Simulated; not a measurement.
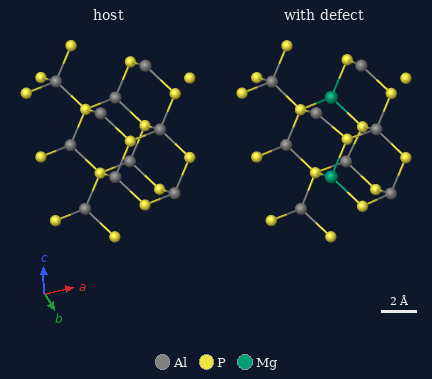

Left: perfect AlP. Right: the same region with a pair of point defects, after relaxing the atoms in a supercell of 64 sites. Style: ball-and-stick. Shown: the atoms within 6.0 Å of one point, in a slice 5.0 Å thick across the line of sight, from a free direction.

All numbers below come from DFT, PBEsol, PAW, plane waves. (plane-wave cutoff 420 eV; k-point mesh 1 × 1 × 1; mesh shifted by (0.25, 0.25, 0.25); collinear spin) Fermi-Dirac smearing of 0.01 eV. The axes drawn are those of the host's conventional cell.

**What kind of defect was made?**

Two aluminium atoms are replaced by magnesium, the two sites 5.5 Å apart.

The charge state of the cell is 0.

**What does the relaxation do around it?**

One site: in the host the Al atom has 4 P at 2.37 Å; the Mg atom ends with 4 P at 2.46 to 2.50 Å. The other site: in the host the Al atom has 4 P at 2.37 Å; the Mg atom ends with 4 P at 2.46 to 2.50 Å. Of the host's atoms, a phosphorus atom moves furthest from its site, by 0.13 Å. The cell's net moment is 1.84 μB.

Time and hardware: the PBEsol relaxation behind this (64 atoms in its input) took 4.8 s of wall time on one NVIDIA GB200 GPU, with 8 threads of Arm Neoverse V2. The machine was shared with other jobs. The program was a development build.
